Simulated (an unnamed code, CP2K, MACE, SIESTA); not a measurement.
**Other levels on wurtzite SiC, size series (200 atoms)**

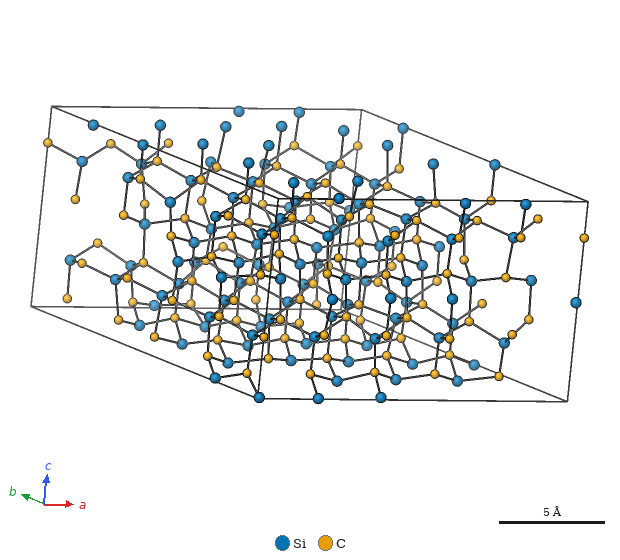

The cell (silicon blue, carbon orange). Bonds to atoms that aren't drawn are left out. Some periodic images of atoms are drawn too.

The cell holds 200 atoms: 100 Si and 100 C. Cell: a = 15.380 Å, b = 15.380 Å, c = 10.096 Å, α = 90.0°, β = 90.0°, γ = 120.0°. It derives from SiC (wurtzite), repeated 5×5×2. Wurtzite SiC (a = 3.076 Å, c = 5.048 Å), 5 x 5 x 2 conventional cells; every coordinate displaced by a Gaussian of 0.08 Å. Then every atom was moved at random, 0.03 Å r.m.s. a Cartesian component.

Geometry: as built.

The reference, a calculation:

| Quantity | Value |
| --- | --- |
| method | Kohn-Sham DFT, PBE, PAW, plane waves (unnamed code); cutoff 420 eV, Γ point, fermi-dirac smearing of 0.05 eV; PAW set soft_2 |
| r.m.s. force component | 2.716 eV/Å |
| longest force | 11.91 eV/Å |
| gap (highest filled to lowest empty level) | 1.512 eV |
| SCF cycles | 7 |
| time | 26 s on 8 threads of Arm Neoverse V1, shared host |
| CPU time | 3 min |

Runs, in no order:
A. SIESTA PBE, DZP, shift 0.01 Ry, mesh 250 Ry: Kohn-Sham DFT, PBE, PseudoDojo 0.4.1 norm-conserving pseudopotentials (converted to PSML), numerical atomic orbitals (DZP), diagonalisation
B. MACE MP-0b2 small potential: machine-learned interatomic potential MACE MP-0b2 small, trained on PBE(+U) plane-wave data
C. CP2K PBE, SZV-MOLOPT-SR, 337/40 Ry, OT DIIS: Kohn-Sham DFT, PBE, GTH-PBE pseudopotentials, Gaussian and plane waves, SZV-MOLOPT-SR-GTH, orbital transformation
D. CP2K PBE, DZVP-MOLOPT-SR, 337/40 Ry, OT DIIS: Kohn-Sham DFT, PBE, GTH-PBE pseudopotentials, Gaussian and plane waves, DZVP-MOLOPT-SR-GTH, orbital transformation

**Question.** Rank the runs by how far their forces lie from the reference's, least first.

D, A, B, C.

```tsv
run	Δ force, r.m.s. (meV/Å)	share of r.m.s. force (%)
D. CP2K PBE, DZVP-MOLOPT-SR, 337/40 Ry, OT DIIS	37.8	1.39
A. SIESTA PBE, DZP, shift 0.01 Ry, mesh 250 Ry	151	5.56
B. MACE MP-0b2 small potential	337	12.4
C. CP2K PBE, SZV-MOLOPT-SR, 337/40 Ry, OT DIIS	828	30.5
```

Machine-learned potentials mimic data converged in k, so the reference's own k-point error enters their differences. The electronic-structure runs sample only Γ, in a cell whose shortest periodic width is 10 Å.

[Logs are printed without paths, hosts, clocks, repeated set-up lines and the standing remarks that a program may print on its own settings, such as how far it seeks lower states.]

[Hosts, paths, dates, database ids (printed as entryN), source tags and the programs' standing remarks are cut or masked in the printed files.]
